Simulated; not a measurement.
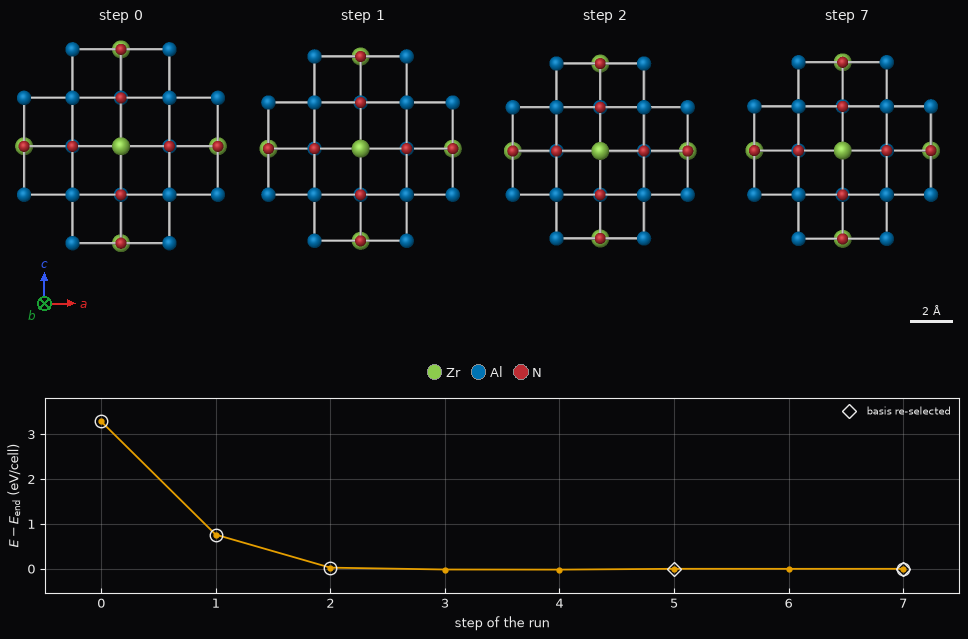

Frames of a relaxation of crystalline ZrAl3N4 (a generated structure, set up in Pm-3m) (coarse preliminary run), marked on the history of the run. Style: ball-and-stick. Shown: the cell of the calculation, along the b axis.

These are results of DFT PBE, scalar-relativistic, plane waves, PAW, not measurements. Set-up: plane-wave cutoff 420 eV; k-point mesh 4 × 4 × 4; occupations gaussian; smearing width 0.1 eV; no spin polarisation; cell and atoms relaxed; force threshold 0.04 eV/Å; at most 70 steps.

Question: What happens along the run?

Answer: No atom moves by more than 0.005 Å relative to the cell. The volume changes by −24.3 %, with a = b = c 4.716 → 4.298 Å (−8.9 %). Near-neighbour distances that change, for instance: Al–N 2.358 → 2.149 Å, N–Zr 2.358 → 2.149 Å. The space group stays Pm-3m (No. 221). The energy falls by 3.287 eV per cell of the calculation in 5 accepted moves (7 points after the start). All forces vanish by symmetry, so only the cell relaxes. The pressure goes from −32.93 to 0.00 GPa. At 2 points the geometry stayed and the basis and grid were re-selected for the new cell (energy shift of 18.3 meV per cell of the calculation at most each time). The run took 9.4 s on 1 thread of Intel(R) Xeon(R) 6975P-C (Granite Rapids), on a shared host, peak memory 0.4 GiB. Energy changes below include the shifts from bases selected anew. From step 0 to 1: volume −13.9 %, energy −2.525 eV per cell of the calculation. From step 1 to 2: volume −14.6 %, energy −0.736 eV per cell of the calculation. From step 2 to 7: volume +2.9 %, energy −26.2 meV per cell of the calculation.

| step | E − E(0), meV/atom | pressure, GPa | volume, Å³/atom | note |
| --- | --- | --- | --- | --- |
| 0 | 0.00 | -32.93 | 13.114 |  |
| 1 | -315.65 | -19.76 | 11.288 |  |
| 2 | -407.63 | 6.99 | 9.640 |  |
| 3 | -412.84 | -1.09 | 9.994 |  |
| 4 | -413.16 | 0.01 | 9.941 |  |
| 5 | -410.88 | -0.43 | 9.941 | same geometry, new basis |
| 6 | -410.96 | 0.00 | 9.921 |  |
| 7 | -410.91 | 0.00 | 9.921 | same geometry, new basis |
